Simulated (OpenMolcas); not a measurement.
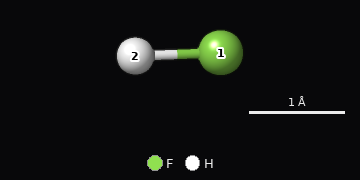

**Figure 1.** The structure as given in the input (ball-and-stick view, seen at a tilt; atoms are numbered from 1 in the order of the input). Bond lengths as drawn: F–H 0.92 Å.

## HF: single-point calculation

System: HF.
Method: CASSCF/ANO-L-VDZP (OpenMolcas 26.06).

The geometry comes from this level: PBE0-D4/def2-TZVP.

## The input
```
&GATEWAY
 Coord
 struct.xyz
 Basis
 ANO-L-VDZP
 Group
 NoSym
 RICD

&SEWARD

&RASSCF
 FileOrb
 $CurrDir/step1.ScfOrb
 Spin
 1
 Nactel
 6 0 0
 Inactive
 2
 Ras2
 6
 OrbListing
 Nothing
```

## File struct.xyz
```
2

F     -0.390000     0.144600    -0.196400
H      0.390000    -0.144600     0.196400
```

Machine: 1 thread of Arm Neoverse V1, 24 GiB of memory available, shared host.

Command:
```bash
export MOLCAS_MEM=1860
pymolcas step2.inp > step2.log
```

## Output
```
--- Start Module: gateway ---

                                              &GATEWAY

                       available to each process: 1.9 GB of memory, 1 thread

++    Symmetry information:
      ---------------------

                    Character Table for C1

                             E
                    a        1  x, y, xy, Rz, z, xz, Ry, yz, Rx, I
--

++    Basis set information:
      ----------------------

      Basis set label: F.ANO-L...3S2P1D.

      Electronic valence basis set:
      ------------------
      Associated Effective Charge   9.000000 au
      Associated Actual Charge      9.000000 au
      Nuclear Model: Point charge

      Shell  nPrim  nBasis  Cartesian Spherical Contaminant
         s      14       3        X
         p       9       2        X
         d       4       1                 X

      Basis set label: H.ANO-L...2S1P.

      Electronic valence basis set:
      ------------------
      Associated Effective Charge   1.000000 au
      Associated Actual Charge      1.000000 au
      Nuclear Model: Point charge

      Shell  nPrim  nBasis  Cartesian Spherical Contaminant
         s       8       2        X
         p       4       1        X
--

++    Molecular structure info:
      -------------------------

                    ************************************************
                    **** Cartesian Coordinates / bohr, angstrom ****
                    ************************************************

     Center  Label                x              y              z                     x              y              z
        1      F1              -0.736993       0.273254      -0.371142             -0.390000       0.144600      -0.196400
        2      H2               0.736993      -0.273254       0.371142              0.390000      -0.144600       0.196400
--

            Nuclear Potential Energy              5.17695231 au

--- Stop Module: gateway /rc=_RC_ALL_IS_WELL_ ---

--- Start Module: seward ---

                                              &SEWARD

                       available to each process: 1.9 GB of memory, 1 thread

               SEWARD will generate:
                  Multipole Moment integrals up to order  2
                  Kinetic Energy integrals
                  Nuclear Attraction integrals (point charge)
                  One-Electron Hamiltonian integrals
                  Velocity integrals
                  Orbital angular momentum around ( -0.6627   0.2457  -0.3337 )
                  Velocity quadrupole around ( -0.6627   0.2457  -0.3337 )
                  RI decomposed two-electron repulsion integrals stored Cholesky style
                   - acCD auxiliary basis
                   - CD Threshold:   1.00E-04

                   Integrals are discarded if absolute value <: 1.00E-14
                   Integral cutoff threshold is set to       <: 1.00E-16

            Nuclear Potential Energy              5.17695231 au

      Basis set specifications :
      Symmetry species         a
      Basis functions           19

--- Stop Module: seward /rc=_RC_ALL_IS_WELL_ ---

--- Start Module: rasscf ---

                                              &RASSCF

                       available to each process: 1.9 GB of memory, 1 thread

      Header of the ONEINT file:
      --------------------------

      OrdInt status: non-squared

      Cartesian coordinates in angstrom:
      -----------------------------------------------------
      No.  Label        X            Y            Z
      -----------------------------------------------------
       1   F1        -0.39000000   0.14460000  -0.19640000
       2   H2         0.39000000  -0.14460000   0.19640000
      -----------------------------------------------------
      Nuclear repulsion energy =    5.17695231

++    Wave function specifications:
      -----------------------------

      Number of closed shell electrons           4
      Number of electrons in active shells       6
      Max number of holes in RAS1 space          0
      Max nr of electrons in RAS3 space          0
      Number of inactive orbitals                2
      Number of active orbitals                  6
      Number of secondary orbitals              11
      Spin quantum number                      0.0
      State symmetry                             1
--

++    Orbital specifications:
      -----------------------

      Symmetry species                           1
                                                 a
      Frozen orbitals                            0
      Inactive orbitals                          2
      Active orbitals                            6
      RAS1 orbitals                              0
      RAS2 orbitals                              6
      RAS3 orbitals                              0
      Secondary orbitals                        11
      Deleted orbitals                           0
      Number of basis functions                 19
--

++    CI expansion specifications:
      ----------------------------

      Number of CSFs                           175
      Number of spin combinations              210
      Number of determinants                   400
      Number of root(s) required                 1
      Root chosen for geometry opt.              1
      CI root used                               1

      highest root included in the CI            1
      max. size of the explicit Hamiltonian    175
--

++    Optimization specifications:
      ----------------------------

      RASSCF algorithm: LK RI/DF
      Maximum number of macro iterations       200
      Maximum number of SX iterations          100
      Threshold for RASSCF energy            1.000E-08
      Threshold for max MO rotation          1.000E-01
      Threshold for max BLB element          1.000E-04
      Level shift parameter                  5.000E-01
      Make Quasi-Newton update
--

      The MO-coefficients are taken from the file:
      step1.ScfOrb
      Title: SCF orbitals

      Total molecular charge    0.00

      ************************************************************************************************************************
      *                                            Wave function control section                                             *
      ************************************************************************************************************************

                                         RASSCF iterations: Energy and convergence statistics
                                         ----------------------------------------------------

          iter iter root      energy       change     param      element    value   shift minimum  type update hh:mm:ss
 Nr of preliminary CI iterations:   1
        1   1   21    1  -100.09195452    0.00E+00   5.00E-01*   3  14 1 -2.90E-02*  0.00   0.00    SX    NO    0:00:00
        2   1   20    1  -100.10821015   -1.63E-02*  2.81E-01*   3  19 1  8.13E-03*  0.00   0.00    SX    NO    0:00:00
        3   1   18    1  -100.11021642   -2.01E-03* -1.24E-01*   3  14 1  3.95E-03*  0.00   0.00    SX    NO    0:00:00
        4   1   18    1  -100.11085914   -6.43E-04*  8.82E-02    3  14 1  2.15E-03*  0.00   0.00    SX    NO    0:00:00
        5   1   18    1  -100.11143707   -5.78E-04*  8.90E-02    2   3 1  1.60E-03*  0.00   2.50    LS   YES    0:00:00
        6   1   18    1  -100.11205619   -6.19E-04*  2.58E-01*   2   6 1 -1.76E-03*  0.00   2.50    QN   YES    0:00:00
        7   1   17    1  -100.11333788   -1.28E-03*  5.14E-02    3  19 1 -4.24E-03*  0.00   1.16    QN   YES    0:00:00
        8   1   17    1  -100.11333949   -1.61E-06*  7.61E-02    3  19 1 -4.91E-03*  0.00   0.52    SX   YES    0:00:00
        9   1   17    1  -100.11388824   -5.49E-04* -1.49E-01*   3  10 1 -2.72E-03*  0.00   2.42    QN   YES    0:00:00
       10   1   18    1  -100.11474817   -8.60E-04* -2.66E-01*   6   9 1  3.03E-03*  0.00   2.34    QN   YES    0:00:00
       11   1   18    1  -100.11557387   -8.26E-04* -5.18E-01*   6   9 1  6.34E-03*  0.00   2.34    QN   YES    0:00:00
       12   1   20    1  -100.13381728   -1.82E-02*  3.56E-01*   6   9 1  1.66E-02*  0.00   0.00    SX    NO    0:00:00
       13   1   12    1  -100.14667261   -1.29E-02*  1.45E-01*   6   9 1  8.10E-03*  0.00   1.27    QN   YES    0:00:00
       14   1   12    1  -100.14841837   -1.75E-03*  2.53E-02    5   9 1 -3.81E-03*  0.00   1.02    QN   YES    0:00:00
       15   1   11    1  -100.14861000   -1.92E-04*  1.80E-02    2   6 1  1.40E-03*  0.00   1.75    LS   YES    0:00:00
       16   1   11    1  -100.14865563   -4.56E-05* -1.17E-02    4  16 1 -1.25E-03*  0.00   1.10    QN   YES    0:00:00
       17   1   11    1  -100.14868233   -2.67E-05* -1.27E-02    2   5 1 -4.30E-04*  0.00   1.50    QN   YES    0:00:00
       18   1   11    1  -100.14869968   -1.73E-05* -2.67E-02    4  16 1  4.22E-04*  0.00   2.50    QN   YES    0:00:00
       19   1   11    1  -100.14872713   -2.75E-05* -2.34E-02    4  16 1  7.91E-04*  0.00   1.80    QN   YES    0:00:00
       20   1   10    1  -100.14874468   -1.76E-05* -1.58E-02    4  16 1  5.95E-04*  0.00   1.71    LS   YES    0:00:00
       21   1   11    1  -100.14874826   -3.58E-06*  2.29E-03    3  12 1 -5.56E-04*  0.00   1.05    QN   YES    0:00:00
       22   1   10    1  -100.14875330   -5.04E-06*  3.39E-03    2   7 1 -2.90E-04*  0.00   2.50    LS   YES    0:00:00
       23   1   10    1  -100.14875616   -2.86E-06*  2.48E-03    4  16 1 -2.86E-04*  0.00   1.03    QN   YES    0:00:00
       24   1   10    1  -100.14875826   -2.10E-06*  3.66E-03    3  12 1  2.37E-04*  0.00   2.50    LS   YES    0:00:00
       25   1    9    1  -100.14876035   -2.09E-06*  4.27E-03    3  12 1  1.87E-04*  0.00   2.18    LS   YES    0:00:00
       26   1    9    1  -100.14876124   -8.86E-07*  3.04E-03    3  14 1 -2.47E-04*  0.00   1.03    QN   YES    0:00:00
       27   1    8    1  -100.14876164   -4.05E-07* -6.48E-04    5  10 1 -1.15E-04*  0.00   1.29    QN   YES    0:00:00
       28   1    7    1  -100.14876170   -5.80E-08*  1.77E-04    5  13 1 -4.19E-05   0.00   1.19    QN   YES    0:00:00
       29   1    6    1  -100.14876171   -6.59E-09   7.57E-05    5  13 1 -1.31E-05   0.00   1.21    QN   YES    0:00:00
      Convergence after 29 iterations
       30   1    6    1  -100.14876171   -6.13E-10   7.57E-05    5  12 1  2.11E-06   0.00   1.21    QN   YES    0:00:00

      ************************************************************************************************************************
                                                      Wave function printout:
                       occupation of active orbitals, and spin coupling of open shells (u,d: Spin up or down)
      ************************************************************************************************************************

      Note: transformation to natural orbitals
      has been made, which may change the order of the CSFs.

      printout of CI-coefficients larger than  0.05 for root  1
      energy=    -100.148762
      conf/sym  111111     Coeff  Weight
             1  222000  -0.98423 0.96871
            11  220200   0.05644 0.00319
            24  u2dud0   0.05179 0.00268
            34  202002   0.05644 0.00319
            39  ud20ud  -0.05179 0.00268
            43  022020   0.08332 0.00694
            48  2uud0d  -0.05645 0.00319
            50  u2udd0   0.05332 0.00284
            55  uu20dd   0.05332 0.00284

      Natural orbitals and occupation numbers for root  1
      sym 1:   1.973987   1.981053   1.981053   0.018675   0.026558   0.018675

      ************************************************************************************************************************
      *                                                    Final results                                                     *
      ************************************************************************************************************************

++    Final optimization conditions:
      ------------------------------

      Average CI energy                            -100.14876171
      RASSCF energy for state  1                   -100.14876171
      Super-CI energy                                -0.00000000
      RASSCF energy change                           -0.00000000
      Max change in MO coefficients               7.372E-05
      Max non-diagonal density matrix element     7.573E-05
      Maximum BLB matrix element                  2.114E-06
      (orbital pair   5,  12 in symmetry   1)
      Norm of electronic gradient            5.525E-06
--

      Final state energy(ies):
      ------------------------

::    RASSCF root number  1 Total energy:   -100.14876171
      Von Neumann Entropy (Root   1) =  0.25456

      Mulliken population analysis for root number:  1
      -----------------------------------------------

++    Molecular charges:
      ------------------

      Mulliken charges per centre
      ---------------------------

                F1      H2
      Total    9.2195  0.7805

      N-E     -0.2195  0.2195

      Total electronic charge=   10.000000

      Total            charge=   -0.000000
--

      Expectation values of various properties for root number:  1
      -----------------------------------------------------------

++    Molecular properties:
      ---------------------

      Charge (e):
                      =   -0.0000
      Dipole Moment (debye):
      Origin of the operator (angstrom)=   -0.3507    0.1300   -0.1766
                   X=  1.5127E+00               Y= -5.6088E-01               Z=  7.6180E-01           Total=  1.7842E+00
      Quadrupole Moment (debye*angstrom):
      Origin of the operator (angstrom)=   -0.3507    0.1300   -0.1766
                  XX= -4.3800E+00              XY= -6.5553E-01              XZ=  8.9036E-01              YY= -5.9050E+00
                  YZ= -3.3012E-01              ZZ= -5.6996E+00
      In traceless form (debye*angstrom)
                  XX=  1.4223E+00              XY= -9.8329E-01              XZ=  1.3355E+00              YY= -8.6515E-01
                  YZ= -4.9518E-01              ZZ= -5.5716E-01
--

      LoProp population analysis for root number:  1
      -----------------------------------------------

++    LoProp analysis:
      ----------------

++    Static properties:
      ------------------

      LoProp Charges per center

                   F1       H2
      Nuclear      9.0000   1.0000
      Electronic  -9.4196  -0.5804

      Total       -0.4196   0.4196
--

      Natural Bond Order analysis for root number:  1

++    Natural Bond Order analysis
      ---------------------------
      Based on LoProp computed density
      -------------------------------------------------------------------------------------
      Atom A       Atom B       Bond Order
      -------------------------------------------------------------------------------------
      NBO located      0.999 non-bonded electrons on atom F1
      The remaining    4.328 electrons are to be considered as diffuse
--

--

      Average orbitals are written to the RASORB file
      Natural orbitals for root   1 are written to the RASORB.1 file
      Spin density orbitals for root   1 are written to the SPDORB.1 file

--- Stop Module: rasscf /rc=_RC_ALL_IS_WELL_ ---
--- Module rasscf spent 1 second ---

.##################.
.# Happy landing! #.
.##################.

    Timing: Wall=2.53 User=2.20 System=0.32
```

## Key numbers

```tsv
quantity	value
outcome	converged
total energy	−100.148762 hartree
CASSCF energy	−100.148762 hartree
basis functions	19
wall time	2.8 s
peak memory	0.083 GiB
```

## Remarks

Also noted for this run: an active orbital turned away from the chosen space.
